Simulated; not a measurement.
# The network of 63SiO₂–37Na₂O (mol %) glass

A 63SiO₂–37Na₂O (mol %) glass at 2.58 g/cm³. The cell comes from a melt at 4000 K, run with the pair potential of Pedone and co-workers (2006) and cooled to 300 K at 10 K/ps. After that the atoms were relaxed with PBE in the fixed cell. At this density PBE finds a pressure of 1.7 GPa: the cell would rather grow.

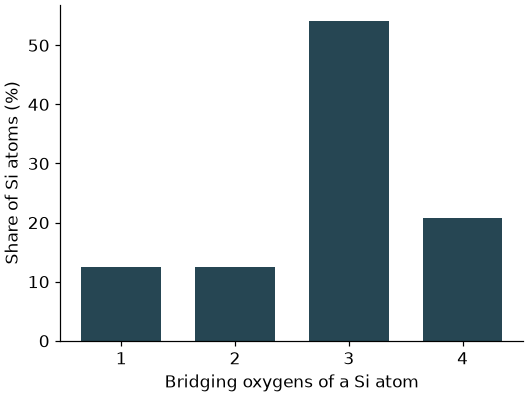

All 24 Si atoms have four oxygen neighbours. Bonds to Na aren't counted here. An oxygen bridges where it is bound to two or more Si atoms: 34 of the 62 oxygens do, 28 hang on one such atom. On average a Si atom has 2.83 bridging oxygens. The composition alone fixes this mean: with 62 oxygens for 24 fourfold Si atoms and no oxygen left over, it has to be 8 − 2 × 62/24 = 2.83. The spread about it is the melt's doing. Neighbouring units (each a Si atom with its oxygens) share one corner each, never an edge.

Values given without a source come from calculations.

Measured cost: 7 min on 4 threads of AMD EPYC 7R43 (Zen 3), shared host (relaxation of atoms, PBE, Na14Si12O31, 114 atoms, k-mesh 1×1×1, cutoff 420 eV).
